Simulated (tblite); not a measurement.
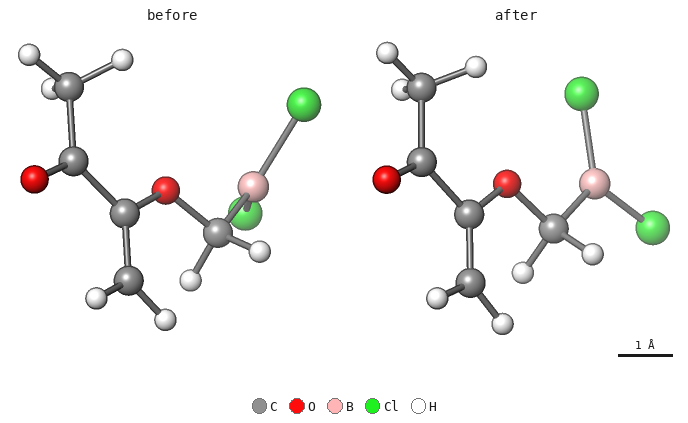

The structure of C5H7BCl2O2 before (left) and after (right) a relaxation, at one scale.

Style: ball-and-stick. Shown from a free direction.

These are results of GFN2-xTB geometry optimisation, gas phase in tblite 0.8.0, not measurements. 

Summarise the run.

The largest move after the best rigid fit is that of a Cl atom, 1.41 Å. By element the largest moves are Cl 1.41 Å, H 0.28 Å, C 0.17 Å, O 0.17 Å, B 0.08 Å. Among the contacts that change: B–Cl 1.852 → 1.701 Å, B–Cl 1.837 → 1.715 Å, C–O 1.257 → 1.208 Å, C–H 1.116 → 1.087 Å. Bond angles that change, for instance: C–O–C 125.6° → 117.7°, O–C–C 117.8° → 112.8°, C–C–C 119.9° → 115.0°. Among other motions, groups turn about B–C by about 60°. The energy falls by 68.0 kJ/mol in 117 geometry steps. Cost: 1.1 s on 1 thread of Arm Neoverse V1, on a shared host.
